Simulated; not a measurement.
# A Si vacancy and N started on a Si site in diamond Si, 63 atoms, charge 0, part 2 of 4

unnamed code, PAW. The steps go on from the part before.

## Step 3: HSE06 single point

Contents of in.yaml:

```yaml
crystal:
  lattice:
    - [10.865579, 0.000000, 0.000000]
    - [0.000000, 10.865579, 0.000000]
    - [0.000000, 0.000000, 10.865579]
  atoms:
    - { symbol: Si, position: [0.999925, 0.999579, 0.000608] }
    - { symbol: Si, position: [0.996666, 0.999492, 0.500416] }
    - { symbol: Si, position: [0.997276, 0.499171, 0.997822] }
    - { symbol: Si, position: [0.999264, 0.498759, 0.499707] }
    - { symbol: Si, position: [0.499761, 0.999467, 0.997290] }
    - { symbol: Si, position: [0.499239, 0.999160, 0.499817] }
    - { symbol: Si, position: [0.499079, 0.498716, 0.999978] }
    - { symbol: Si, position: [0.123636, 0.125686, 0.124323] }
    - { symbol: Si, position: [0.124539, 0.124693, 0.625875] }
    - { symbol: Si, position: [0.122462, 0.625616, 0.123145] }
    - { symbol: Si, position: [0.127148, 0.623570, 0.623934] }
    - { symbol: Si, position: [0.625183, 0.124628, 0.125193] }
    - { symbol: Si, position: [0.627208, 0.120357, 0.627899] }
    - { symbol: Si, position: [0.623185, 0.623485, 0.127981] }
    - { symbol: Si, position: [0.248539, 0.249532, 0.996853] }
    - { symbol: Si, position: [0.249746, 0.247966, 0.495720] }
    - { symbol: Si, position: [0.255474, 0.746456, 0.994562] }
    - { symbol: Si, position: [0.252160, 0.748085, 0.498950] }
    - { symbol: Si, position: [0.747399, 0.255935, 0.996960] }
    - { symbol: Si, position: [0.743602, 0.252512, 0.502800] }
    - { symbol: Si, position: [0.751431, 0.749575, 0.005255] }
    - { symbol: Si, position: [0.736138, 0.736369, 0.532051], spin: 0.143 }
    - { symbol: Si, position: [0.372591, 0.373779, 0.123525] }
    - { symbol: Si, position: [0.392030, 0.373973, 0.600288], spin: 0.143 }
    - { symbol: Si, position: [0.375229, 0.873083, 0.123535] }
    - { symbol: Si, position: [0.385811, 0.864739, 0.624660] }
    - { symbol: Si, position: [0.868271, 0.377075, 0.129787] }
    - { symbol: Si, position: [0.864805, 0.385610, 0.625125] }
    - { symbol: Si, position: [0.875378, 0.875880, 0.129613] }
    - { symbol: Si, position: [0.875678, 0.872786, 0.629426] }
    - { symbol: Si, position: [0.246236, 0.995638, 0.246908] }
    - { symbol: Si, position: [0.255638, 0.995672, 0.747568] }
    - { symbol: Si, position: [0.247125, 0.498852, 0.247876] }
    - { symbol: Si, position: [0.263544, 0.497875, 0.736010] }
    - { symbol: Si, position: [0.746869, 0.995636, 0.256341] }
    - { symbol: Si, position: [0.754131, 0.999663, 0.754900] }
    - { symbol: Si, position: [0.735594, 0.497843, 0.264097] }
    - { symbol: Si, position: [0.736187, 0.530873, 0.736916], spin: 0.143 }
    - { symbol: Si, position: [0.371416, 0.119051, 0.372083] }
    - { symbol: Si, position: [0.375476, 0.126803, 0.871533] }
    - { symbol: Si, position: [0.373290, 0.619264, 0.374521], spin: 0.143 }
    - { symbol: Si, position: [0.386863, 0.623345, 0.863868] }
    - { symbol: Si, position: [0.870851, 0.126690, 0.376238] }
    - { symbol: Si, position: [0.876672, 0.129249, 0.877425] }
    - { symbol: Si, position: [0.863176, 0.623403, 0.387536] }
    - { symbol: Si, position: [0.873834, 0.627848, 0.874643] }
    - { symbol: Si, position: [0.996039, 0.249427, 0.249187] }
    - { symbol: Si, position: [0.996249, 0.255901, 0.748122] }
    - { symbol: Si, position: [0.993812, 0.746458, 0.256095] }
    - { symbol: Si, position: [0.004447, 0.749574, 0.752266] }
    - { symbol: Si, position: [0.495185, 0.247932, 0.250503] }
    - { symbol: Si, position: [0.502062, 0.252640, 0.744060] }
    - { symbol: Si, position: [0.498179, 0.747780, 0.253187] }
    - { symbol: Si, position: [0.531369, 0.736254, 0.736722], spin: 0.143 }
    - { symbol: Si, position: [0.122658, 0.373724, 0.373150] }
    - { symbol: Si, position: [0.129264, 0.377027, 0.868812] }
    - { symbol: Si, position: [0.122710, 0.873174, 0.375809] }
    - { symbol: Si, position: [0.128948, 0.875863, 0.876115] }
    - { symbol: Si, position: [0.600358, 0.373692, 0.392499], spin: 0.143 }
    - { symbol: Si, position: [0.624429, 0.385557, 0.865453] }
    - { symbol: Si, position: [0.624029, 0.864647, 0.386469] }
    - { symbol: Si, position: [0.628666, 0.872665, 0.876309] }
    - { symbol: N, position: [0.654759, 0.654511, 0.655411], spin: 0.143 }
  symmetry: { detect: false }
kpoints:
  mp_grid: { grid: [1, 1, 1], shift: [0.25, 0.25, 0.25] }
hamiltonian:
  xc: hse06
magnetization:
  spin_polarized: true
scf:
  occupations: { method: fermi_dirac, width: 0.01 }
output:
  forces: true
  eigenvalues: true
  populations: true
  eigenstates: { kpoints: [[0.25, 0.25, 0.25]], e_range: [-6.0, 6.0], localisation: true }
```

Command:

```bash
dft run in.yaml --threads 4 --pin off --max-ram 42750MiB --runs-dir r --events-out ev --progress --plain --backend cuda --devices 0, --max-vram 37GiB
```

What it wrote:

```text
Pseudopotentials: kind: paw
Functional definition: HSE06
  parameter a = 0.25
  parameter omega = 0.11/bohr
  exchange = pbe_x - a*pbe_x_sr(omega) + a*exact_x_sr(omega)
  correlation = pbe_c
Crystal: 63 atoms, lattice volume = 1282.799 Å³
Basis set: ecut = 420 eV, 25173 PW (Γ), exchange–correlation on 150×150×150 points (8 copies of the dense FFT grid, shifted against one another)
Bands: 191, of which v1, the nominal top of the filled ones, is band 127 counted from 1 (126 counted from 0)
Symmetry: 1 space group operations
k-points: 1
Non-local potential: Si, projectors of the file, l = 0: 2, l = 1: 2, l = 2: 2
Non-local potential: N, projectors of the file, l = 0: 2, l = 1: 2, l = 2: 1
PAW form: soft (Blöchl's): semilocal exchange-correlation on the pseudo side does not see the compensation charge
PAW frozen core: Si, regenerated for the run's functional, and the local potential with it (the file was generated under x = pbe(κ = 0.804, μ = 0.2195149727645171), c = pbe(β = 0.06672455060314922))
PAW frozen core: N, regenerated for the run's functional, and the local potential with it (the file was generated under x = pbe(κ = 0.804, μ = 0.2195149727645171), c = pbe(β = 0.06672455060314922))
PAW one-centre angular grid: Si, 110 points (default); XC on 64 Gauss nodes
PAW one-centre angular grid: N, 110 points (default); XC on 64 Gauss nodes
Initial density: superposition of atomic densities (chi_scale 0.1, normalization cell, long waves kept (reshape's long-wave potential 0.40 eV rms))
Starting moments: Σ|m| = 1.001 μB on 7 of 63 sites
Initial wavefunctions: pseudopotential atomic-orbital guess
Functional: x = pbe(κ = 0.804, μ = 0.2195149727645171), c = pbe(β = 0.06672455060314922), warm-up for x = pbe(κ = 0.804, μ = 0.2195149727645171) + 0.25 (exact − pbe) at short range (hse, ω = 0.20786987370883472 Å⁻¹), c = pbe(β = 0.06672455060314922); HSE06 as pw.x's `hse` composes it (authors' and Libxc's form: `xc: wpbeh`)
iter 1 solved again at ethr=1.55e-2 eV; its pass at ethr=1.00e-1 eV (dr2=3.92e1 eV) is discarded
SCF iter   1: F=—  HF=-39809.106360 eV  |F-HF|=—  |Δ(HF+E_count)|=         —  Δρ=2.31e-2 (↑2.31e-2 ↓2.27e-2)  dr2=3.92e1  dr2_m=3.57e-2  M=0.924 μB ∫|m|=1.008 μB  β_m=0.30  ethr=1.55e-2  ⟨swp⟩=3.0  Hψ=2233  notcnv=0
preconditioner: auto → none  [insulator: Δε(μ)=0.065 eV  Ē_g=7.945 eV  σ=0.010 eV  W_gap=0.92  n_scr=178 (ndim 8)  ℏωp=16.5 eV  f_vac=0.000  D(μ)=7.32/eV (n_scr^D=26)]
SCF iter   2: F=—  HF=-39804.875716 eV  |F-HF|=—  |Δ(HF+E_count)|=    4.23e0  Δρ=1.60e-2 (↑1.56e-2 ↓1.60e-2)  dr2=2.25e1  dr2_m=1.81e-2  M=0.993 μB ∫|m|=1.065 μB  β_m=0.30  ethr=1.55e-2  ⟨swp⟩=6.0  Hψ=1069  notcnv=0
SCF iter   3: F=—  HF=-39802.987859 eV  |F-HF|=—  |Δ(HF+E_count)|=    1.89e0  Δρ=1.13e-2 (↑1.13e-2 ↓1.12e-2)  dr2=1.19e1  dr2_m=1.49e-2  M=1.000 μB ∫|m|=1.085 μB  β_m=0.30  ethr=8.90e-3  ⟨swp⟩=6.0  Hψ=1079  notcnv=0
iter 4 solved again at ethr=3.89e-4 eV; its pass at ethr=4.68e-3 eV (dr2=9.85e-1 eV) is discarded
SCF iter   4: F=—  HF=-39801.328823 eV  |F-HF|=—  |Δ(HF+E_count)|=    1.66e0  Δρ=3.44e-3 (↑3.44e-3 ↓3.02e-3)  dr2=1.05e0  dr2_m=8.74e-3  M=1.000 μB ∫|m|=1.093 μB  β_m=0.30  ethr=3.89e-4  ⟨swp⟩=6.5  Hψ=1958  notcnv=0
SCF iter   5: F=—  HF=-39801.218296 eV  |F-HF|=—  |Δ(HF+E_count)|=   1.11e-1  Δρ=1.63e-3 (↑1.63e-3 ↓1.59e-3)  dr2=1.81e-1  dr2_m=4.82e-3  M=1.000 μB ∫|m|=1.100 μB  β_m=0.30  ethr=3.89e-4  ⟨swp⟩=7.0  Hψ=1021  notcnv=0  defer=2
SCF iter   6: F=—  HF=-39801.211497 eV  |F-HF|=—  |Δ(HF+E_count)|=   6.80e-3  Δρ=9.99e-4 (↑9.99e-4 ↓8.95e-4)  dr2=7.92e-2  dr2_m=3.34e-3  M=1.000 μB ∫|m|=1.108 μB  β_m=0.30  ethr=7.15e-5  ⟨swp⟩=7.0  Hψ=1107  notcnv=0
SCF iter   7: F=—  HF=-39801.206216 eV  |F-HF|=—  |Δ(HF+E_count)|=   5.28e-3  Δρ=5.66e-4 (↑5.66e-4 ↓5.36e-4)  dr2=6.39e-3  dr2_m=2.05e-3  M=1.000 μB ∫|m|=1.114 μB  β_m=0.30  ethr=3.13e-5  ⟨swp⟩=5.0  Hψ=1003  notcnv=0
SCF iter   8: F=—  HF=-39801.208795 eV  |F-HF|=—  |Δ(HF+E_count)|=   2.58e-3  Δρ=3.58e-4 (↑3.58e-4 ↓3.39e-4)  dr2=1.10e-3  dr2_m=1.30e-3  M=1.000 μB ∫|m|=1.119 μB  β_m=0.30  ethr=2.53e-6  ⟨swp⟩=5.0  Hψ=1003  notcnv=0
[... 1 line left out ...]
spin-set hold released at iteration 8 (site moments contracting): the magnetisation degrees of freedom join the quasi-Newton model from the next iteration; the mixer history was flushed
[... 6 lines left out ...]
SCF 1 stopped early in 14 iterations: F = -39801.213556 eV  dr2 = 2.60e-6
Initial density: handed on by an earlier stage of this run
Starting moments: Σ|m| = 1.001 μB on 7 of 63 sites; this step starts from the density that it was given
Initial wavefunctions: those handed on with the density
Functional: x = pbe(κ = 0.804, μ = 0.2195149727645171) + 0.25 (exact − pbe) at short range (hse, ω = 0.20786987370883472 Å⁻¹), c = pbe(β = 0.06672455060314922); HSE06 as pw.x's `hse` composes it (authors' and Libxc's form: `xc: wpbeh`)
Exchange kernel: α = 0.2500, screened, ω = 0.2079 Å⁻¹, Wigner–Seitz truncation, v(0) = 943.1428 eV·Å³, q-mesh 1×1×1, nearest image of the exchange supercell L = 10.87 Å, pair-density grid 54×54×54, without the augmentation charges, whose exchange is taken in its separable form (sized by the pseudopotential files, 75×75×75 at the most)
Frozen-core exchange: fock
[... 1 line left out ...]
preconditioner: auto → none  [insulator: Δε(μ)=0.766 eV  Ē_g=9.005 eV  σ=0.010 eV  W_gap=1.00  n_scr=178 (ndim 8)  ℏωp=16.4 eV  f_vac=0.000  D(μ)=0.00/eV (n_scr^D=0)]
[... 1 line left out ...]
[... from here the SCF cycle lines were not kept, up to the last twenty ...]
[... 2 lines left out ...]
SCF 2 stopped early in 7 iterations: F = -39830.749794 eV  dr2 = 3.52e-5
  Residual-converged pass: ⟨swp⟩=4.0  Hψ=894  notcnv=0  max |occ|·‖R‖ = 6.3e-6 eV (tolerance 6.7e-6 eV)  dr2=3.55e-5  dr2_m=7.24e-6  dr2_onsite=8.15e-7  max |Δocc| = 0.0e0
hybrid outer 1: dexx = +1.362e-1 eV, tail = 9.74e-5 eV
[... 1 line left out ...]
preconditioner: auto → none  [insulator: Δε(μ)=0.828 eV  Ē_g=9.020 eV  σ=0.010 eV  W_gap=1.00  n_scr=178 (ndim 8)  ℏωp=16.4 eV  f_vac=0.000  D(μ)=0.00/eV (n_scr^D=0)]
[... 1 line left out ...]
SCF iter   3: F=—  HF=-39830.748635 eV  |F-HF|=—  |Δ(HF+E_count)|=   4.98e-6  Δρ=6.61e-6 (↑6.59e-6 ↓6.61e-6)  dr2=2.24e-6  dr2_m=4.37e-7  M=1.000 μB ∫|m|=1.216 μB  β_m=0.49  ethr=4.63e-10  ⟨swp⟩=6.0  Hψ=941  notcnv=0
SCF iter   4: F=—  HF=-39830.748635 eV  |F-HF|=—  |Δ(HF+E_count)|=   6.37e-7  Δρ=3.99e-6 (↑3.87e-6 ↓3.99e-6)  dr2=1.13e-6  dr2_m=1.61e-7  M=1.000 μB ∫|m|=1.216 μB  β_m=0.43  ethr=4.63e-10  ⟨swp⟩=6.0  Hψ=796  notcnv=0  defer=2
SCF iter   5: F=—  HF=-39830.748636 eV  |F-HF|=—  |Δ(HF+E_count)|=   1.77e-7  Δρ=2.07e-6 (↑1.93e-6 ↓2.07e-6)  dr2=8.23e-8  dr2_m=4.18e-8  M=1.000 μB ∫|m|=1.216 μB  β_m=0.46  ethr=4.38e-10  ⟨swp⟩=6.5  Hψ=716  notcnv=0
SCF iter   6: F=—  HF=-39830.748636 eV  |F-HF|=—  |Δ(HF+E_count)|=   1.13e-7  Δρ=9.10e-7 (↑8.85e-7 ↓9.10e-7)  dr2=2.78e-8  dr2_m=6.93e-9  M=1.000 μB ∫|m|=1.216 μB  β_m=0.51  ethr=3.07e-11  ⟨swp⟩=7.0  Hψ=1187  notcnv=0
SCF iter   7: F=—  HF=-39830.748636 eV  |F-HF|=—  |Δ(HF+E_count)|=   1.90e-8  Δρ=4.89e-7 (↑4.43e-7 ↓4.89e-7)  dr2=2.92e-8  dr2_m=1.74e-9  M=1.000 μB ∫|m|=1.216 μB  β_m=0.44  ethr=1.07e-11  ⟨swp⟩=7.0  Hψ=821  notcnv=0  defer=2
SCF iter   8: F=—  HF=-39830.748636 eV  |F-HF|=—  |Δ(HF+E_count)|=  4.73e-10  Δρ=3.08e-7 (↑3.08e-7 ↓3.04e-7)  dr2=6.76e-9  dr2_m=8.57e-10  M=1.000 μB ∫|m|=1.216 μB  β_m=0.48  ethr=1.07e-11  ⟨swp⟩=7.0  Hψ=699  notcnv=0  defer=2
SCF iter   9: F=—  HF=-39830.748636 eV  |F-HF|=—  |Δ(HF+E_count)|=   1.37e-9  Δρ=1.82e-7 (↑1.82e-7 ↓1.68e-7)  dr2=9.86e-10  dr2_m=3.23e-10  M=1.000 μB ∫|m|=1.216 μB  β_m=0.52  ethr=2.59e-12  ⟨swp⟩=7.0  Hψ=760  notcnv=0  defer=2
SCF iter  10: F=—  HF=-39830.748636 eV  |F-HF|=—  |Δ(HF+E_count)|=  8.73e-10  Δρ=1.45e-7 (↑1.45e-7 ↓1.13e-7)  dr2=8.12e-10  dr2_m=1.79e-10  M=1.000 μB ∫|m|=1.216 μB  β_m=0.49  ethr=1.00e-12  ⟨swp⟩=3.5  Hψ=697  notcnv=0
SCF iter  11: F=—  HF=-39830.748636 eV  |F-HF|=—  |Δ(HF+E_count)|=  3.20e-10  Δρ=1.08e-7 (↑1.08e-7 ↓8.87e-8)  dr2=1.03e-10  dr2_m=1.11e-10  M=1.000 μB ∫|m|=1.216 μB  β_m=0.62  ethr=1.00e-12  ⟨swp⟩=6.0  Hψ=651  notcnv=0
SCF iter  12: F=-39830.748636 eV  HF=-39830.748636 eV  |F-HF|=7.28e-12  |Δ(HF+E_count)|=  4.07e-10  Δρ=7.72e-8 (↑7.72e-8 ↓6.22e-8)  dr2=1.20e-10  dr2_m=5.42e-11  M=1.000 μB ∫|m|=1.216 μB  ethr=1.00e-12  ⟨swp⟩=3.0  Hψ=640  notcnv=0
SCF 3 converged in 12 iterations: F = -39830.748636 eV  dr2 = 1.20e-10
  Residual-converged pass: ⟨swp⟩=3.0  Hψ=775  notcnv=0  max |occ|·‖R‖ = 1.9e-7 eV (tolerance 2.7e-7 eV)  dr2=1.36e-10  dr2_m=5.57e-11  dr2_onsite=6.12e-12  max |Δocc| = 0.0e0
hybrid outer 2: dexx = +4.741e-6 eV, tail = 1.19e-9 eV, Δε = 3.30e-3 eV (about 1.28e-5 eV left of the loop's levels), ΔF = 1.45e-3 eV/Å (tail 5.09e-5)
WARN: the filled states extend beyond the cell (their overlap across the Brillouin zone is 0.371, against 0 in a metal and nearly 1 for localised states). With one k-point a hybrid's gap, moments and forces can then be wrong. Use a denser k-mesh, or a larger cell for a defect
NSCF: frozen V_eff on 1 k-points
this state was not tested for a lower state beside it, because the functional holds exact exchange (a hybrid, or Hartree-Fock), whose exchange loop this test does not read (fock_operator); the stability check (scf.self_checks: high) cannot read this state: a pseudopotential is PAW: the check reads norm-conserving sets alone
hybrid SCF converged: 2 outer / 19 inner (+14 warm-up), last move |dexx| = 4.74e-6 eV, tail = 1.19e-9 eV
Magnetization: 1.0000 μB (127.0000 up, 126.0000 down)
Absolute magnetization: 1.2204 μB (∫|ρ↑−ρ↓|, with the PAW one-centre terms)
Spin contamination: 0.0086 ħ² per cell (⟨S²⟩ above its minimum at these occupations)
Per-site moments (μB) at R_I (Å): [(0.000252896239908586, 0.9666361074452411), (0.01101576186739347, 0.9751535416577445), (0.0034776331670792744, 0.9713626297200667), (-2.9841660026452287e-5, 0.9676622576061683), (0.010874842314706203, 0.9751078268455271), (6.367020370011767e-6, 0.9666493266568718), (-2.9200617011647505e-5, 0.9676930215383678), (0.001284895824018955, 0.9666361074452411), (0.001673 [...]
Free energy (F): -39830.748636 eV
Harris-Foulkes:  -39830.748636 eV  (|F-HF|=7.28e-12)
Internal energy: -39830.748636 eV  (E = F + TS)
E sigma→0 (E₀):  -39830.748636 eV
Fermi energy:    6.325778 eV
--- Per-component energies (eV) ---
  E_band       = 5.899269
  E_kinetic    = 2612.842846
  E_local      = -2128.928773  (includes V_loc(G=0)·N_el)
  E_nonlocal   = 1604.353167
  E_hartree    = 630.892263
  E_xc         = -2829.244183
  E_vxc        = -2417.210675  (∫ρ·V_xc dr)
  E_exx        = -356.517849  (= α·E_x^exact, valence–valence)
  E_paw        = -32223.053226  (= ΣΔE_a)
  E_vpaw       = -213.906714  (= ΣTr[D̂ρ^β])
  E_aug_tail   = 0.000478  (compensation charges beyond the density's cutoff)
  E_ewald      = -7137.405999
  E_core_change = -3.687359  (= ΣΔE_core)
  E_smearing   = -0.000000  (= −TS)
  E_closure    = -0.000000  (closes the sum)
  Σ components = -39830.748636   (vs F -39830.748636, Δ=0.00e0)
--- Forces (eV/Å), atoms counted from 1 ---
  atom   1  Si     0.00564064     0.00398184     0.00647154
  atom   2  Si     0.01587827    -0.00022767    -0.00216205
  atom   3  Si     0.00435715     0.04739508     0.00369087
  atom   4  Si    -0.02883105     0.00547758     0.01174889
  atom   5  Si    -0.01018925    -0.00174882     0.01757636
  atom   6  Si     0.01075420    -0.04792143     0.01720126
  atom   7  Si     0.00790504     0.00622424    -0.03188458
  atom   8  Si     0.00032356    -0.00014858    -0.00026674
  atom   9  Si     0.00826947     0.00894807    -0.04571157
  atom  10  Si     0.01614148    -0.05330282     0.01442086
  atom  11  Si     0.02114141     0.02200563    -0.00301537
  atom  12  Si    -0.04439609     0.01093480     0.00854240
  atom  13  Si     0.00011270     0.04425694    -0.00076709
  atom  14  Si    -0.00347099     0.02284113     0.01848986
  atom  15  Si    -0.00047822    -0.01381755    -0.00650892
  atom  16  Si     0.00483938    -0.01700524    -0.03902706
  atom  17  Si    -0.03025106     0.03692917    -0.00706918
  atom  18  Si    -0.01550808    -0.03923295     0.01702345
  atom  19  Si     0.02781288    -0.02279528    -0.00183166
  atom  20  Si    -0.01575199    -0.02540117     0.01734033
  atom  21  Si    -0.00289780    -0.00491775    -0.01327148
  atom  22  Si     0.00873348    -0.00432408     0.07963212
  atom  23  Si     0.00025577     0.00078798    -0.00025273
  atom  24  Si     0.02974953    -0.11285333     0.05406522
  atom  25  Si     0.01850559     0.00562780     0.02256190
  atom  26  Si    -0.00012998     0.03833341    -0.05626018
  atom  27  Si     0.01075215    -0.03094959     0.00788573
  atom  28  Si     0.02584950     0.00001090    -0.04509029
  atom  29  Si    -0.00941467    -0.00708863     0.00328606
  atom  30  Si     0.00814738     0.00961065     0.01213313
  atom  31  Si    -0.00422601     0.00473211    -0.00750236
  atom  32  Si    -0.02174118     0.00187616     0.04246359
  atom  33  Si    -0.01823257    -0.01539168    -0.01719395
  atom  34  Si    -0.02066880     0.06960535    -0.01243436
  atom  35  Si     0.04191568     0.00231442    -0.02419657
  atom  36  Si    -0.01848813     0.00343762    -0.02225315
  atom  37  Si    -0.01429039     0.07488718    -0.02038298
  atom  38  Si    -0.00732575     0.06456530    -0.01289708
  atom  39  Si     0.00210540     0.02242496     0.00140997
  atom  40  Si     0.03697302    -0.00037234     0.00423764
  atom  41  Si    -0.07267124     0.11758125    -0.09080860
  atom  42  Si     0.00702554    -0.04594191     0.02941222
  atom  43  Si     0.00651312     0.00171489     0.02748100
  atom  44  Si    -0.00009778    -0.00120463    -0.00397427
  atom  45  Si     0.03326328    -0.04525236     0.00722888
  atom  46  Si     0.01495983     0.01714139     0.01327583
  atom  47  Si    -0.00474405    -0.01299534    -0.00319795
  atom  48  Si    -0.00089127    -0.02014244     0.02634534
  atom  49  Si    -0.00467038     0.03642429    -0.03007727
  atom  50  Si    -0.01121783    -0.00287218    -0.00457983
  atom  51  Si    -0.04023654    -0.01976409     0.00004462
  atom  52  Si     0.00647329    -0.01959716    -0.02069087
  atom  53  Si     0.00734245    -0.03859873    -0.01594411
  atom  54  Si     0.07083342     0.00436156     0.01291366
  atom  55  Si     0.00451807     0.00181971     0.00383861
  atom  56  Si     0.00529213    -0.02273632     0.01121498
  atom  57  Si     0.02461534     0.00635722     0.01729627
  atom  58  Si     0.00402359    -0.00741063    -0.01209813
  atom  59  Si     0.02502001    -0.11267066     0.02956120
  atom  60  Si    -0.04973545     0.00165660     0.02400537
  atom  61  Si    -0.05964996     0.04154764     0.00155322
  atom  62  Si     0.01154745     0.01373358     0.00971130
  atom  63  N     -0.01738362    -0.00286541    -0.02271326
  max |Σ_I F_I| component: 4.35e-6 eV/Å
--- Band table (eV) ---
  k-point 0 ↑: bands = [... 114 lower levels ..., "4.2024", "4.3219", "4.3654", "4.3700", "4.4080", "4.4087", "4.5705", "4.6040", "4.6053", "4.9466", "5.0834", "5.1443", "5.9108", "6.7408", "6.9781", "7.1480", "7.1825", "7.4622", "7.6328", "7.6976", "7.7377", "8.0956", "8.1769", "8.1945", ... 53 higher levels ...]
  k-point 0 ↓: bands = [... 114 lower levels ..., "4.2821", "4.3397", "4.3870", "4.3974", "4.4147", "4.4296", "4.5891", "4.6153", "4.6595", "4.9624", "5.1591", "5.1733", "6.8087", "6.8761", "7.1172", "7.1598", "7.1923", "7.4699", "7.6565", "7.7122", "7.7501", "8.1109", "8.1907", "8.2025", ... 53 higher levels ...]
--- Löwdin populations: 63 sites ---
  site symbol       q [e]    m [muB]
     0     Si      3.9603     0.0004
     1     Si      3.9652     0.0192
[... 17 atoms left out ...]
    19     Si      3.9629     0.0282
[... 1 atom left out ...]
    21     Si      3.5464     0.0011
[... 1 atom left out ...]
    23     Si      3.9688     0.0420
[... 13 atoms left out ...]
    37     Si      3.5488     0.0044
[... 2 atoms left out ...]
    40     Si      4.0423     0.6302
    41     Si      3.9855     0.0019
[... 11 atoms left out ...]
    53     Si      3.5462     0.0012
[... 4 atoms left out ...]
    58     Si      3.9686     0.0514
[... 3 atoms left out ...]
    62      N      5.8639    -0.0009
  spilling = 0.009966 (of n_electrons = 253.000000)
```

It took 39 s on 1 × NVIDIA H100 80GB HBM3 with 4 threads of AMD EPYC 7R13, shared host; peak host memory 3.1 GiB.

The program warns that the k points sampled are too few to trust the gap.

Top filled level 5.911 eV, lowest empty level 6.741 eV: 0.83 eV apart at the single k point (¼, ¼, ¼).

The states next to the gap (eigenstates.tsv), from the top filled level:

| level (eV) | spin | filling | atoms sharing it | main element | its share | largest atom |
| --- | --- | --- | --- | --- | --- | --- |
| 0.00 | up | 1.00 | 10.2 | Si | 1.00 | Si41 (0.27) |
| 0.83 | up | 0.00 | 8.9 | Si | 1.00 | Si24 (0.22) |
| 0.90 | down | 0.00 | 9.0 | Si | 1.00 | Si59 (0.22) |
| 0.97 | down | 0.00 | 25.7 | Si | 0.97 | Si41 (0.14) |
| 1.07 | up | 0.00 | 34.1 | Si | 0.96 | – |
| 1.21 | down | 0.00 | 15.9 | Si | 0.98 | Si41 (0.22) |
| 1.24 | up | 0.00 | 61.1 | Si | 0.99 | – |
| 1.25 | down | 0.00 | 60.2 | Si | 0.99 | – |

The largest force by HSE06 is 0.17 eV/Å, on Si41: the geometry is not this level's minimum.

Largest Löwdin moments: Si41 +0.63, Si59 +0.05, Si24 +0.04, Si10 +0.04, Si57 +0.03, Si25 +0.03.

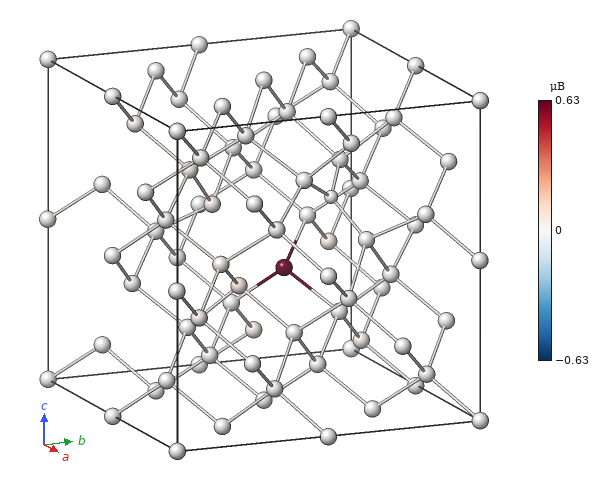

The cell with each atom coloured by its Löwdin moment.

(Part 2 of 4 ends here.)
